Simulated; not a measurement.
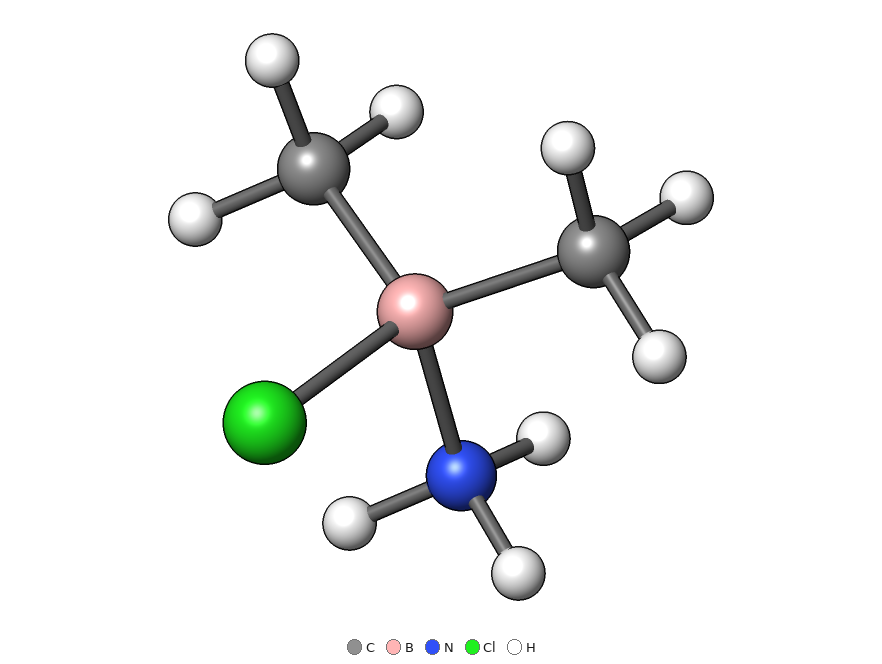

Source: calculation with the program.

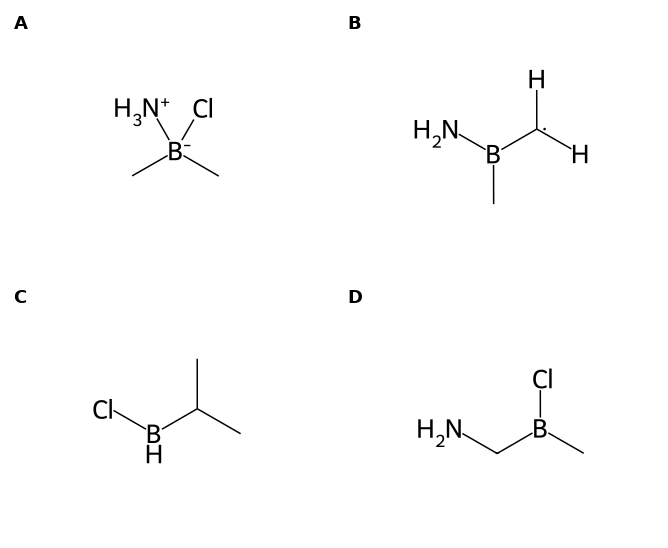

**The first picture shows one of the molecules drawn in the second. Which?**

A, `C[B-](C)([NH3+])Cl`.

Timing: 4 timed runs behind this (inputs of 11 to 14 atoms) needed 18 to 49 s of wall time each, on 4 threads of Arm Neoverse V1 or Intel Xeon Platinum 8259CL. The hosts were shared with other jobs. The program was a development build.
